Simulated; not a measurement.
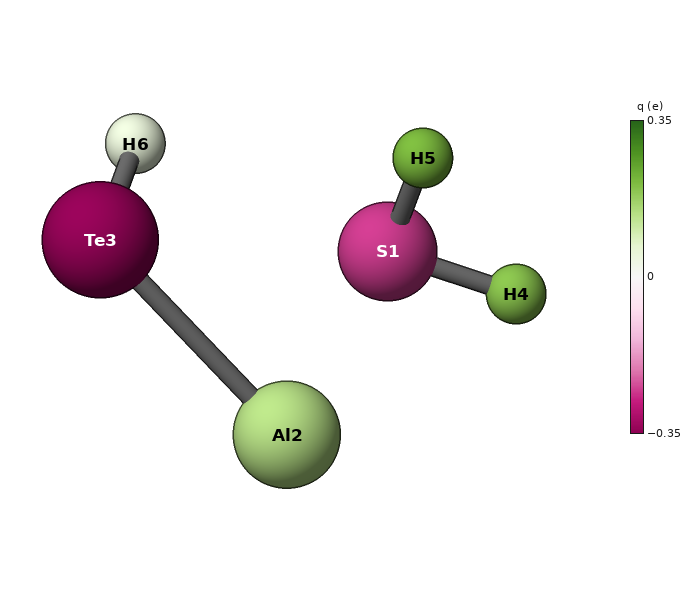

Atoms are coloured by their Mulliken charges. The computed structure is the end point of a PBE0-D4/def2-TZVP optimisation. No frequency run is at hand to confirm it as a minimum. Properties computed with RKS PBE0-D4/def2-TZVP, core potentials on Te.

Which atom carries the highest charge (most positive or least negative)?

H5 (0.21 e).

And the lowest?

Te3 (−0.34 e).

List the Mulliken charges.

```json
{"atom": "S1", "value (e)": "−0.25"}
{"atom": "Al2", "value (e)": "0.14"}
{"atom": "Te3", "value (e)": "−0.34"}
{"atom": "H4", "value (e)": "0.19"}
{"atom": "H5", "value (e)": "0.21"}
{"atom": "H6", "value (e)": "0.05"}
```

Mulliken values depend strongly on the basis set and can even reverse the polarity of a bond.

Time and hardware: the PBE0-D4/def2-TZVP run behind this (6 atoms in its input) took 34 s (wall time) on 2 threads of Arm Neoverse V1. The host was shared, and the program was a development build.
